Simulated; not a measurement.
# Static equation of state of hcp Mg, size series (150 atoms)

The cell holds 150 atoms: 150 Mg. Its edges and angles: a = 15.956 Å, b = 15.957 Å, c = 15.628 Å, α = 90.0°, β = 90.0°, γ = 120.0°. It derives from Mg (hcp), repeated 5×5×3. The starting structure: Hcp Mg (a = 3.209 Å, c = 5.211 Å), 5 x 5 x 3 conventional cells; every coordinate displaced by a Gaussian of 0.03 Å.

Calculated with an electronic-structure code: Kohn-Sham DFT, PBE, PAW (set soft_2), plane waves; cutoff 420 eV, Γ point, fermi-dirac smearing of 0.1 eV. Cell and atoms were relaxed first, to V0 = 22.974 Å³ an atom at a residual P0 = 0.018 GPa. The cell was then scaled evenly, and the atoms were relaxed at each volume.

| volume (Å³/atom) | pressure (GPa) |
| --- | --- |
| 20.677 | ? |
| 21.596 | 2.584 |
| 22.285 | 1.206 |
| 23.663 | -1.005 |
| 24.353 | -1.887 |

Task: Fit the third-order Birch–Murnaghan equation to the rows given and extrapolate to the withheld row.

Worked fit:

Take the Eulerian strain f = ½[(V0/V)^(2/3) − 1] and the normalised pressure F = (P − P0) / [3f(1 + 2f)^(5/2)]. The third-order Birch–Murnaghan equation is then the line F = B0 + (3/2)B0(B′ − 4) f, so u = f and v = F.

| u = f | v = F (GPa) |
| --- | --- |
| 0.0210565 | 36.6425 |
| 0.0102567 | 36.6955 |
| -0.00975643 | 36.7224 |
| -0.0190506 | 36.7338 |

With n = 4: mean u = 6.2654e-4, mean v = 36.6985, Σ(u − ū)² = 0.0010051, Σ(u − ū)(v − v̄) = -0.0021137. Slope b = -0.0021137 / 0.0010051 = -2.1029; intercept a = v̄ − b ū = 36.700.

So B0 = a = 36.7 GPa and B′ = 4 + 2b/(3a) = 3.96. At the withheld volume f = 0.03638, F = a + b f = 36.62 GPa, and P = P0 + 3f(1 + 2f)^(5/2) F.

Prediction at 20.677: 4.783 GPa. The run gave 4.774 GPa, so the fit is high by 0.0084 GPa (0.18 % of the value).

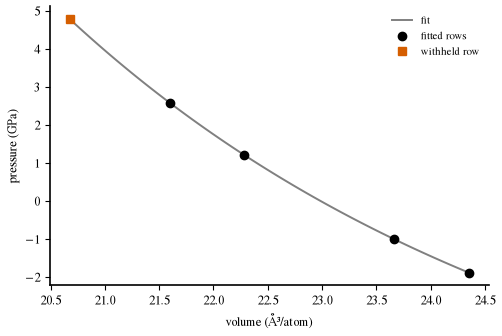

The fit, the rows that it rests on and the withheld row.

B′ = 4.0 lies in the range of 3 to 6 that is common for dense crystals. Among the rows given, the largest miss of the fit is at 21.596, by 9.1e-4 GPa (0.014 % of the range of the table).

Limits: Static cells at zero temperature; the cell shape is held. The program notes that the SCF threshold of these relaxations is loose for the stress. Only the Γ point is sampled, in a cell whose shortest periodic width is 14 Å, which is coarse for a cell with partly filled levels.

Measured cost of this study's runs, whether or not they are used above (PBE, Mg, 150 atoms, k-mesh 1×1×1, cutoff 420 eV), all on 8 threads of Arm Neoverse V1, shared host:

| run | runs | wall time |
| --- | --- | --- |
| SCF and DOS | 1 | 1.8 min |
| relaxation of atoms | 5 | 2.1 to 2.6 min each |

[Hosts, paths, dates, database ids (printed as entryN), source tags and the programs' standing remarks are cut or masked in the printed files.]
